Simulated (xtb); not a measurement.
**CH6BSi (SMILES C[B][SiH3]) at GFN-FF**

Aim: energy and gradient of CH6BSi. 

The results are computed with xtb 6.7.1.

2 further runs of the same task are left out: 2 set aside as unsound or not needed.

## (1) The molecule

CH6BSi: 9 atoms, total charge 0, spin state doublet. As SMILES, `C[B][SiH3]`. The shape is that of a PBE0-D4/def2-TZVP optimisation.

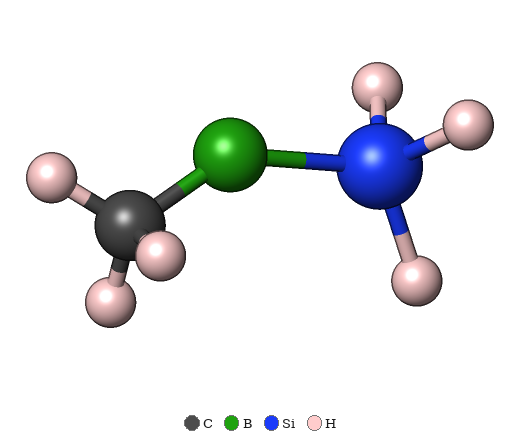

The structure, seen from a chosen angle (carbon dark grey, boron green, silicon blue, hydrogen pink).

## (2) Energy and forces at GFN-FF

mol.xyz reads:

```xyz
9

C     -0.71370000     1.08070000    -1.08630000
B      0.35660000     0.48540000    -0.16810000
Si     0.76350000    -1.05410000     1.00650000
H     -1.31120000     0.34220000    -1.63290000
H     -0.36380000     1.85420000    -1.77460000
H     -1.41030000     1.57690000    -0.38830000
H      2.07920000    -1.61230000     0.58510000
H     -0.21250000    -2.18810000     1.04610000
H      0.90070000    -0.53110000     2.39550000
```

Command:

```bash
$ xtb --gff --grad --uhf 1 -P 1 -- mol.xyz > mol.out 2> xtb.err
```

What it wrote:

```text
* xtb version 6.7.1
[...]
         ::                     SUMMARY                     ::
         :::::::::::::::::::::::::::::::::::::::::::::::::::::
         :: total energy              -0.997389365664 Eh    ::
         :: gradient norm              0.032066016325 Eh/a0 ::
         ::.................................................::
         :: bond energy               -1.032939391450 Eh    ::
         :: angle energy               0.011053645677 Eh    ::
         :: torsion energy             0.000000000000 Eh    ::
         :: repulsion energy           0.030579961647 Eh    ::
         :: electrostat energy        -0.002789467125 Eh    ::
         :: dispersion energy         -0.003295570318 Eh    ::
         :: HB energy                  0.000000000000 Eh    ::
         :: XB energy                  0.000000000000 Eh    ::
         :: bonded atm energy          0.000001455905 Eh    ::
         :: external energy            0.000000000000 Eh    ::
         :: add. restraining           0.000000000000 Eh    ::
         :: total charge              -0.000000000000 e     ::
[...]
molecular dipole:
                 x           y           z       tot (Debye)
 q only:       -0.083      -0.069       0.020       0.278
           -------------------------------------------------
          | TOTAL ENERGY               -0.997389365664 Eh   |
          | GRADIENT NORM               0.032066016325 Eh/α |
           -------------------------------------------------
########################################################################
[WARNING] Runtime exception occurred
-1- gfnff_setup: Could not read topology file.
########################################################################
[...]
```

Standard error:

```text
normal termination of xtb
```

It took 0.014 s on 1 thread of Arm Neoverse V1, shared host.

## (3) Results

Level: GFN-FF.

```
                           quantity         value
     steric energy (arbitrary zero)   -0.99739 Eh
dipole moment (from atomic charges)        0.28 D
                  dispersion energy  -8.65 kJ/mol
           largest force on an atom    0.727 eV/Å
```

What this shows: The largest force is 0.73 eV/Å: the shape isn't a stationary point for this species at this level.
